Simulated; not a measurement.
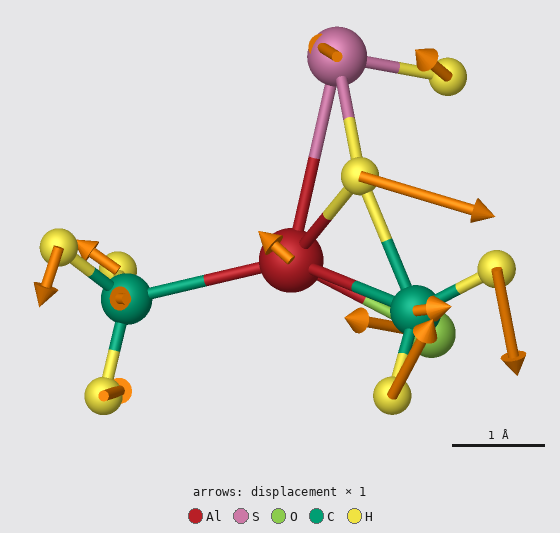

This is a relaxation of C2H7AlOS (started from a transition state, displaced along its imaginary mode). The starting structure is drawn; orange arrows show the displacements, at their true length. The two geometries are superimposed by the best rigid fit.

The picture is a ball-and-stick view, seen at a tilt.

All numbers below come from RKS PBE0-D4/def2-TZVP.

The input:
```yaml
crystal:
  periodic: [false, false, false]
  atoms:
    - {symbol: Al, position_ang: [-0.050881, -0.021775, -0.322960]}
    - {symbol: S, position_ang: [1.342648, 1.793951, -0.012976]}
    - {symbol: O, position_ang: [0.972599, -1.406585, -0.140374]}
    - {symbol: C, position_ang: [0.792486, -0.981052, 1.226875]}
    - {symbol: H, position_ang: [0.895557, 0.602539, 1.061141]}
    - {symbol: C, position_ang: [-1.789929, 0.321530, -1.106403]}
    - {symbol: H, position_ang: [2.381187, 1.024830, -0.392586]}
    - {symbol: H, position_ang: [0.101462, -1.654099, 1.771930]}
    - {symbol: H, position_ang: [1.737182, -0.910014, 1.779883]}
    - {symbol: H, position_ang: [-2.260611, 1.199938, -0.656805]}
    - {symbol: H, position_ang: [-2.485187, -0.517499, -1.040797]}
    - {symbol: H, position_ang: [-1.636412, 0.548135, -2.167025]}
basis:
  gaussian: {orbitals: def2-TZVP}
hamiltonian: {xc: pbe0, dispersion: d4}
relax: {f_tol: 0.005, max_steps: 200}
```

Launched with:
```bash
dft run in.yaml --threads 8 --pin off --events-out ev --progress --plain --max-ram 19148MiB
```

What happened in the run?

Answer. The largest move after the best rigid fit is that of H5, 1.56 Å. By element the largest moves are H 1.56 Å, O 1.36 Å, S 0.92 Å, Al 0.50 Å, C 0.49 Å. Some distances before and after: S2–H5 1.665 → 3.435 Å, Al1–H5 1.789 → 3.074 Å, Al1–C4 2.008 → 2.875 Å, C4–H5 1.596 → 1.098 Å. Bonds break, among them: Al1–H5 (1.79 → 3.07 Å), S2–H5 (1.67 → 3.43 Å). Among the angles between lasting bonds that change: Al1–O3–C4 77.9° → 138.1°, O3–Al1–C6 135.6° → 119.7°, S2–Al1–O3 104.9° → 119.3°. Among other motions, groups turn about Al1–C6 by about 70°, Al1–O3 by about 65°, Al1–S2 by about 35°. The energy falls by 2.799 eV in 46 accepted moves (51 points after the start). The largest force component goes from 1.5 to 0.0043 eV/Å. The line search rejected the trial steps at points 14, 34, 36, 47, 48 of the run, counted from 0. The forces were under the threshold at step 35 (counted from 0), but the run went on from there.

The PBE0-D4/def2-TZVP run behind this (12 atoms in its input) took 98 s (wall time) on 8 threads of Arm Neoverse V2. The host was shared, and the program was a development build.
